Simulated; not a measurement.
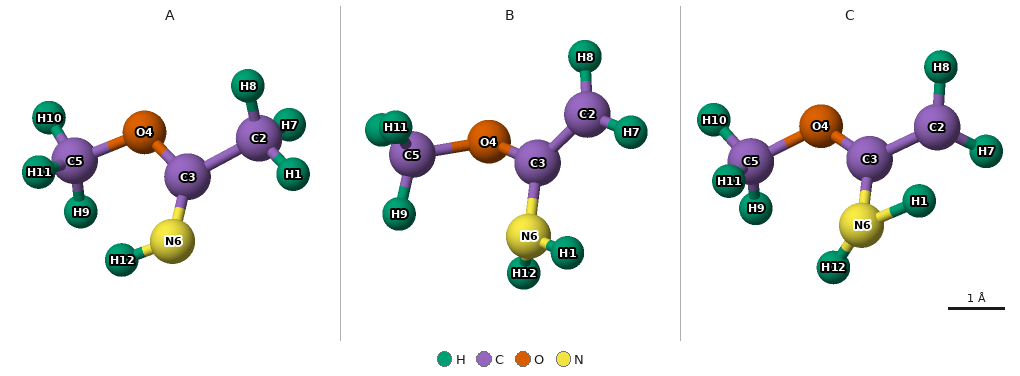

Three geometries of C₃H₇NO: a saddle point and the two minima that it joins, in shuffled order. The picture is a ball-and-stick view, seen at a tilt. Sticks join atoms that are closer than about 1.2 times the sum of their covalent radii (a little more with hydrogen).

Stationary points at PBE0-D4/def2-TZVP, single-point energies with CCSD(T)/CBS, PBE-D4, B2PLYP (def2-TZVPP where no basis is named). The energies are electronic, without zero-point or thermal terms, and both ends are the minima reached downhill from the saddle, with any fragments still in contact. CCSD(T)/CBS stands for a frozen-core estimate: MP2 correlation extrapolated from def2-TZVPP and def2-QZVPP, CCSD(T) minus MP2 from the smaller set.

**Identify the saddle point and describe the reaction.**

Frame C is the saddle point. From A over the saddle to B, a bond forms: H1–N6 (2.53 → 1.28 → 1.01 Å). A bond breaks: H1–C2 (1.09 → 1.53 → 2.58 Å). The saddle has one imaginary mode, 1913i cm⁻¹. With CCSD(T)/CBS the barrier is 69.3 kcal/mol from A and 55.7 kcal/mol from B, and B lies 13.6 kcal/mol above A.

| level | barrier from A (kcal/mol) | barrier from B (kcal/mol) | B less A (kcal/mol) |
| --- | --- | --- | --- |
| CCSD(T)/CBS | 69.3 | 55.7 | 13.6 |
| PBE-D4 | 60.3 | 46.9 | 13.4 |
| B2PLYP | 68.5 | 54.7 | 13.8 |

Against CCSD(T)/CBS, B2PLYP comes closest on the barrier from A (−0.8 kcal/mol) and PBE-D4 misses most (−9.0 kcal/mol).

Run times: 9 of the runs behind this (inputs of 12 atoms) took 1.4 s to 1.9 min of wall time each (median 4 s), on 4 threads (processor not recorded). For example: PBE-D4/def2-TZVPP (3 runs), 1.4 to 1.6 s each; PBE0-D4/def2-TZVP vibrational analysis (3 runs), 1.8 to 1.9 min each. Each time covers all that its run computed. The program was a development build.
